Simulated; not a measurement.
# Neighbours in RhSb, shell by shell

RhSb (space group P6₃mc, No. 186); a = 3.330 Å and c = 8.789 Å. The picture shows the structure after relaxing cell and atoms with PBE.

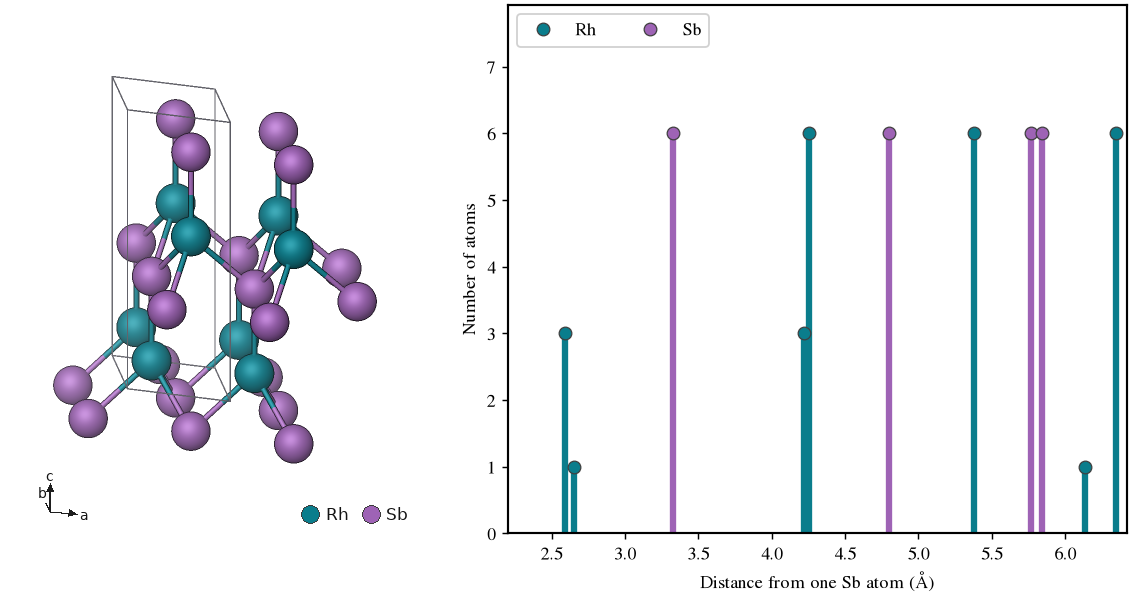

Counting outward from one Sb, the atoms come in shells: 3 Rh at 2.59 Å, 1 Rh at 2.65 Å, 6 Sb at 3.33 Å and 3 Rh at 4.22 Å. A pair distribution function has its peaks at these distances, each broadened by the atoms' motion. The nearest other Sb atoms lie 3.33 Å away, 1.28 times as far as the first shell.

```
distance (Å)  element  atoms
       2.594       Rh      3
       2.653       Rh      1
       3.330       Sb      6
       4.221       Rh      3
       4.258       Rh      6
       4.797       Sb      6
       5.376       Rh      6
       5.768       Sb      6
       5.839       Sb      6
       6.136       Rh      1
       6.349       Rh      6
```

The structure was constructed for the calculation and doesn't come from an experiment.

Measured cost: 67 s on 2 threads of Arm Neoverse V2, shared host (cell relaxation, PBE, SbRh, 4 atoms, k-mesh 15×15×6, cutoff 420 eV).
